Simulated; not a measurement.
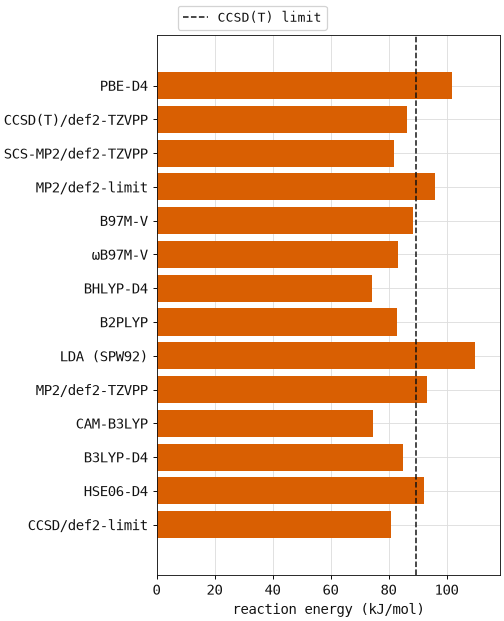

Electronic reaction energy of CH₅BSe (B[Se]C) + H₂ ([H][H]) → CH₄Se (C[SeH]) + BH₃ (B) (SMILES in brackets) at several levels (functionals in def2-TZVPP unless a basis is named), isolated molecules at PBE0-D4 triple-zeta geometries, minima by their frequencies, no zero-point or thermal terms. The line is frozen-core CCSD(T) at the basis limit (MP2 extrapolated from triple and quadruple zeta, plus CCSD(T) less MP2 in a smaller set). B2PLYP holds a correlation term that converges slowly with the basis, so part of the distance to the limit is basis error. No dispersion term is added to B2PLYP and CAM-B3LYP. The distance of CCSD(T)/def2-TZVPP, SCS-MP2/def2-TZVPP and MP2/def2-TZVPP to the limit includes basis error.

Question: Which level comes closest to the line (CCSD(T) limit), and which misses most?

Answer: Closest B97M-V (88.6 kJ/mol), against 89.3 kJ/mol; farthest LDA (SPW92) (109.8 kJ/mol).

Question: Give the values.

Answer:
| level | kJ/mol | less CCSD(T) limit |
| --- | --- | --- |
| PBE-D4 | 102.0 | 12.6 |
| CCSD(T)/def2-TZVPP | 86.5 | −2.8 |
| SCS-MP2/def2-TZVPP | 81.8 | −7.6 |
| MP2/def2-limit | 96.2 | 6.8 |
| B97M-V | 88.6 | −0.7 |
| ωB97M-V | 83.2 | −6.2 |
| BHLYP-D4 | 74.5 | −14.9 |
| B2PLYP | 82.9 | −6.5 |
| LDA (SPW92) | 109.8 | 20.5 |
| MP2/def2-TZVPP | 93.3 | 4.0 |
| CAM-B3LYP | 74.7 | −14.7 |
| B3LYP-D4 | 84.8 | −4.5 |
| HSE06-D4 | 92.1 | 2.7 |
| CCSD/def2-limit | 80.9 | −8.4 |
| CCSD(T) limit | 89.3 | 0.0 |

Caveats: no scalar relativity up to krypton; outer-core shells are correlated without core-valence functions, which makes the correlated values less sure.
